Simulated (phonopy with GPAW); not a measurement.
# How the atoms of Ta₂N vibrate

A single layer of Ta₂N with a hexagonal cell, 2.4 Å from its lowest to its highest nuclei. The arrows show how the atoms move in two of the vibrations at the zone centre; half a period later all arrows turn round. Modes computed with LDA in GPAW and phonopy from the forces in 1 × 1 × 1 supercells with displaced atoms (15 × 15 × 1 k-points for the unit cell).

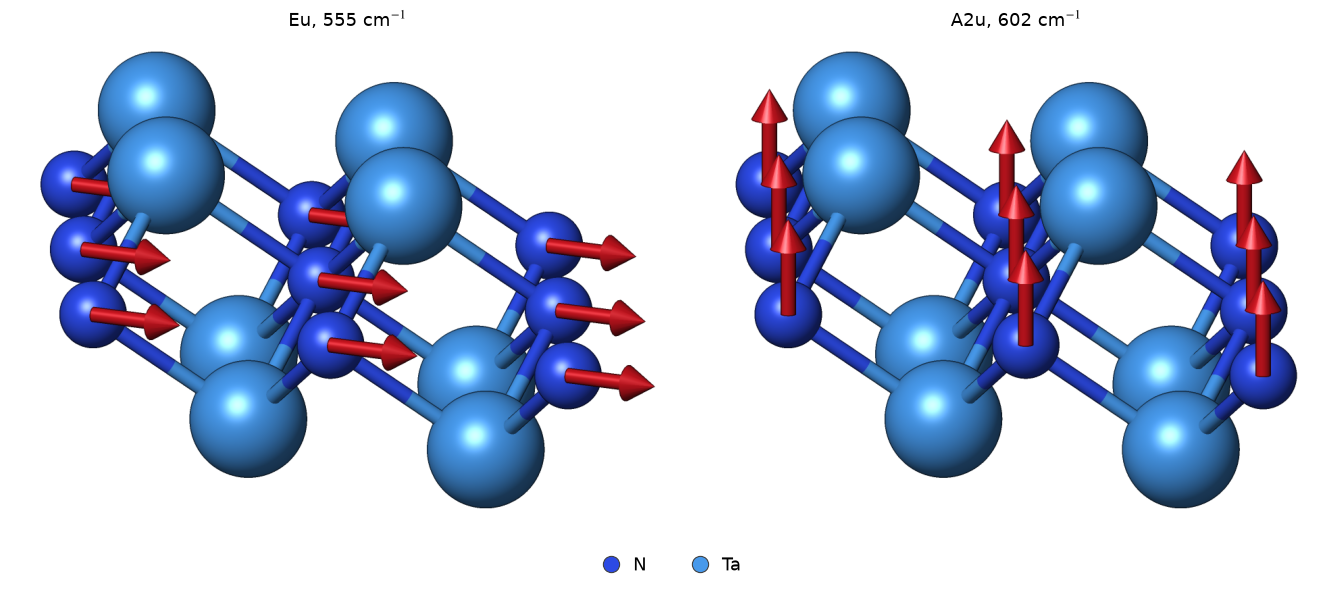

- The Eu mode at 555 cm⁻¹ is twofold, so the motion can also point elsewhere; in it N has 96 % of the kinetic energy.
- The A2u mode at 602 cm⁻¹: N has 96 % of the kinetic energy.

Run time: 6 min on 2 MPI ranks of Arm Neoverse V1, shared host (GPAW, forces on displaced supercells, LDA, Ta2N, 3 atoms, k-mesh 15×15×1, supercell 1×1×1).
